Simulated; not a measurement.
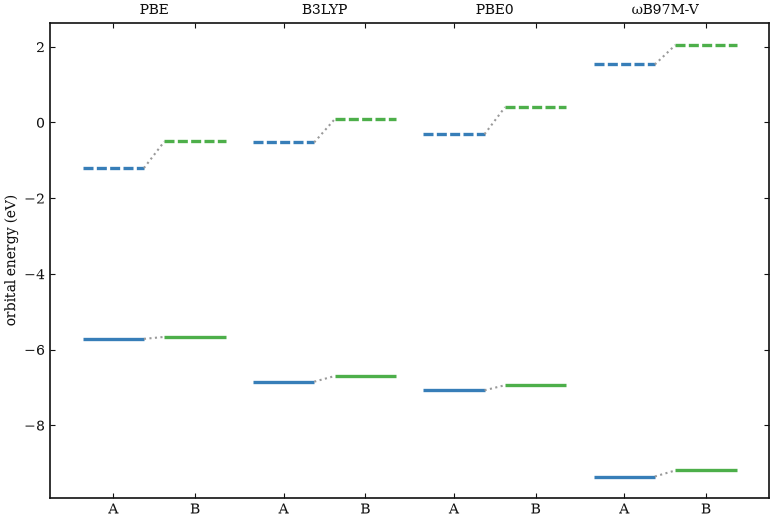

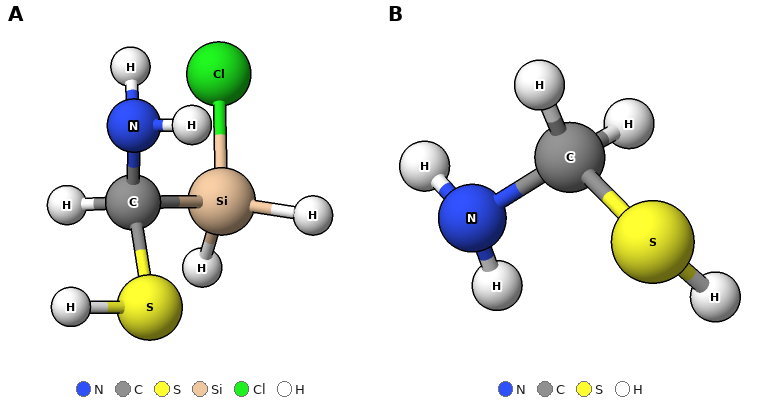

One change: A, CH₆ClNSSi (SMILES N[C@H](S)[SiH2]Cl), becomes B, CH₅NS (SMILES NCS). SiH₂Cl (bound through Si) on C is replaced by H. HOMO (solid) and LUMO (dashed) computed in def2-TZVPP at PBE0-D4/def2-TZVP geometries, both minima by their frequencies, gas phase. Empty levels above zero depend strongly on the basis.

### What does the change do to HOMO and LUMO?

PBE: the HOMO rises by 0.05 eV, the LUMO rises by 0.70 eV, and the separation goes from 4.51 to 5.16 eV. B3LYP: the HOMO rises by 0.15 eV, the LUMO rises by 0.61 eV, and the separation goes from 6.32 to 6.78 eV. PBE0: the HOMO rises by 0.13 eV, the LUMO rises by 0.71 eV, and the separation goes from 6.77 to 7.34 eV. ωB97M-V: the HOMO rises by 0.16 eV, the LUMO rises by 0.51 eV, and the separation goes from 10.88 to 11.24 eV.

### Do the functionals agree on the effect?

They agree on the direction for both levels; the HOMO shift lies between 0.05 and 0.16 eV and the LUMO shift between 0.51 and 0.71 eV, while the separations themselves differ by up to 6.4 eV between functionals.

Caveats: one conformer of each flexible molecule.
